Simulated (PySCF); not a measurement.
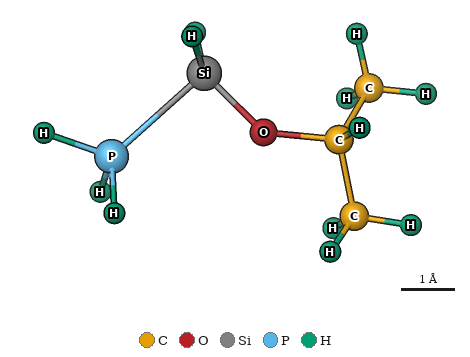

**Figure 1.** The structure as given in the input (ball-and-stick view, seen at a tilt). Bond lengths as drawn: C–C 1.52 Å, C–H 1.09 to 1.10 Å, C–O 1.43 Å, H–P 1.38 Å, H–Si 1.46 Å, O–Si 1.58 Å and P–Si 2.36 Å.

# NMR shielding calculation, with input and output: C₃H₁₂OPSi (charge +1)

The run: NMR shielding calculation of C₃H₁₂OPSi, charge +1, SMILES CC(C)O[SiH2][PH3+]. Method and program: GIAO PBE0/6-311G** NMR shielding, non-relativistic, gas phase (PySCF 2.14.0).

The run did not end well. The geometry comes from this level: GFN2-xTB.

**The input**
```
{"job": {"kind": "nmr", "xc": "PBE0", "basis": "6-311G**", "pop": false, "scf": {"max_cycle": 5}}, "charge": 1, "multiplicity": 1}
C     -1.866924     0.625622     0.998371
C     -1.325705    -0.030292    -0.257990
C     -1.541224    -1.535175    -0.266724
O      0.086606     0.193979    -0.367988
Si     1.165183     1.322894    -0.119256
P      2.976539    -0.130996    -0.515174
H     -1.691632     1.699133     0.976824
H     -2.936237     0.452400     1.070027
H     -1.387895     0.203792     1.878824
H     -1.782254     0.421565    -1.145598
H     -2.604256    -1.752699    -0.255215
H     -1.107608    -1.975759    -1.160401
H     -1.081440    -1.986323     0.608801
H      1.294023     2.329907    -1.165412
H      1.382983     1.762412     1.254204
H      3.279451    -1.069405     0.447080
H      4.220446     0.426534    -0.701641
H      2.911186    -0.951272    -1.619563
```

The first line tells a small driver script what to run in PySCF; the rest is the geometry in Å.

Run on 1 CPU thread, shared host.

Launch command:
```bash
OMP_NUM_THREADS=1 python <driver script> task.json out
```

**The program's output**
```
final grid: 133152 points
cycle   1  E = -826.8476398062  dE =  7.161e-01  |g| = 7.514e-01  |ddm| = 3.040e+00
cycle   2  E = -826.6695315341  dE =  1.781e-01  |g| = 1.223e+00  |ddm| = 1.673e+00
cycle   3  E = -826.9499489596  dE = -2.804e-01  |g| = 1.620e-01  |ddm| = 1.262e+00
cycle   4  E = -826.9550456891  dE = -5.097e-03  |g| = 4.406e-02  |ddm| = 1.601e-01
cycle   5  E = -826.9554816308  dE = -4.359e-04  |g| = 7.403e-03  |ddm| = 3.292e-02
SCF not converged, last energy = -826.9554816308
```

**Outcome**

```json
{"quantity": "outcome", "value": "not converged"}
{"quantity": "total energy", "value": "−826.955482 hartree"}
{"quantity": "HOMO", "value": "−12.46 eV"}
{"quantity": "LUMO", "value": "−5.44 eV"}
{"quantity": "wall time", "value": "8.9 s"}
{"quantity": "peak memory", "value": "0.75 GiB"}
```

Some settings of this run were drawn to be unusual or wrong. The run did not converge. At least one of its steps failed, so the values that rest on that step are not results.

Hardware: one thread of Arm Neoverse V2. The machine was shared with other jobs.
